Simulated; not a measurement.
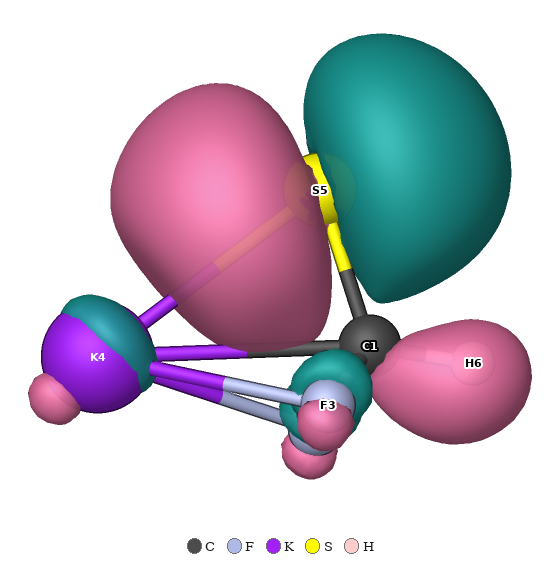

Figure. CHF2KS. The HOMO−1 at ±0.08 Å⁻³ᐟ² (teal and pink are the two phases), seen across its widest extent.

Geometry: PBE0-D3(BJ)/def2-SVP.

Computed with an electronic-structure code, isolated molecule in a Gaussian basis; Kohn-Sham density functional theory, functional PBE0.

Input

```
crystal:
  periodic: [false, false, false]
  atoms:
    - {symbol: C, position_ang: [0.754617, -1.095421, -1.877897]}
    - {symbol: F, position_ang: [0.798798, -2.492718, -1.661167]}
    - {symbol: F, position_ang: [0.875941, -0.634078, -0.546183]}
    - {symbol: K, position_ang: [-1.390441, -2.013171, -0.200942]}
    - {symbol: S, position_ang: [-0.693885, -0.560075, -2.670078]}
    - {symbol: H, position_ang: [1.706000, -0.840306, -2.369175]}
basis:
  gaussian:
    orbitals: def2-TZVPD
magnetization:
  spin_polarized: false
hamiltonian:
  xc: {name: PBE0}
output: {forces: true, orbitals: {seedname: orbitals}}
```

Run with:

```sh
dft run input.yaml --threads 1 --pin off --max-ram 2610MiB --events-out events.jsonl --progress --plain --runs-dir runs
```

Question: What is the character of this orbital?

Answer: By Hirshfeld shares it lies mainly on S5 (about 80 %) and C1 (about 5 %); largely a lone pair of S5. Its energy is −5.66 eV.

Time and hardware: the run behind this (6 atoms in its input) took 15 s of wall time on one thread of Arm Neoverse V2. The host was shared with other jobs. The program was a development build.
